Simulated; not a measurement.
# A thicker film of NaH (001) from two thinner ones

In a field along its normal an insulating film takes a dipole p. Written as a length, p/(ε₀AE), it should grow by 1 − 1/ε for each ångström added.

**Method.** Plane waves with PAW datasets (the program's set soft_2), PBE; rocksalt films relaxed at a bulk in-plane lattice constant near the measured one, then held in weak fields of both signs with a dipole correction (A is the cell's area, E the outer field).

| run | distance between the outer atoms (Å) | p/(ε₀AE) (Å) |
| --- | --- | --- |
| 3 units | 4.823 | 5.563 |
| 5 units | 9.625 | 8.823 |
| 8 units | 16.831 | ? |

**Question.** What value belongs in the row marked “?”, and how far can the other rows tell?

Two rows fix a line: slope = (8.823 − 5.563) / (9.625 − 4.823) = 0.6789, intercept 2.2886. That slope means ε = 1/(1 − 0.6789) = 3.11. At 16.831 it gives 0.6789 × 16.831 + 2.2886 = 13.715 Å, beyond the rows fitted. Rounding of the rows alone allows about ±0.003 Å there; two rows can't show whether the line holds.

The run itself gives 13.704 Å: a miss of −0.011 Å, or 0.1 % of the value. The length is met to within 1 %, though ε is more sensitive than the length: the two thickest films give ε = 3.10.

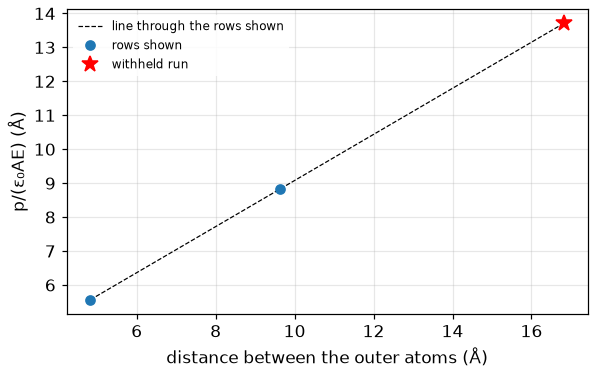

The fit and the withheld run.

**Limits.** This is the electronic response alone. A unit is one step of the cut along the normal (a plane, a pair of planes or a cell), and the layers relax along it, away from their bulk spacing where the functional's lattice constant differs from the one held.

Wall times in the study that this comes from, which may hold more runs than are used here (NaH), all on 8 threads of Arm Neoverse N1, shared host:

| run | level | atoms | k-mesh | cutoff | runs | wall time |
| --- | --- | --- | --- | --- | --- | --- |
| relaxation of atoms | PBE | 6 | 8×8×1 | 420 eV | 3 | 5.3 to 6.3 s each |
| SCF | PBE | 6 | 8×8×1 | 420 eV | 3 | 2.2 to 2.4 s each |
| relaxation of atoms | PBE | 10 | 8×8×1 | 420 eV | 3 | 9.7 to 11 s each |
| SCF | PBE | 10 | 8×8×1 | 420 eV | 3 | 3.8 to 4.3 s each |
| relaxation of atoms | PBE | 16 | 8×8×1 | 420 eV | 3 | 21 to 28 s each |
| SCF and DOS | PBE | 16 | 8×8×1 | 420 eV | 1 | 8.4 s |
| SCF | PBE | 16 | 8×8×1 | 420 eV | 2 | 9.4 to 9.5 s each |
| SCF and bands | PBE | 2 | 10×10×10 | 420 eV | 1 | 0.72 s |
| align-bands (post-processing) | PBE | 16 | – | – | 2 | 0.1 to 0.13 s each |
| SCF | HSE06 | 2 | 8×8×8 | 420 eV | 1 | 3.9 s |
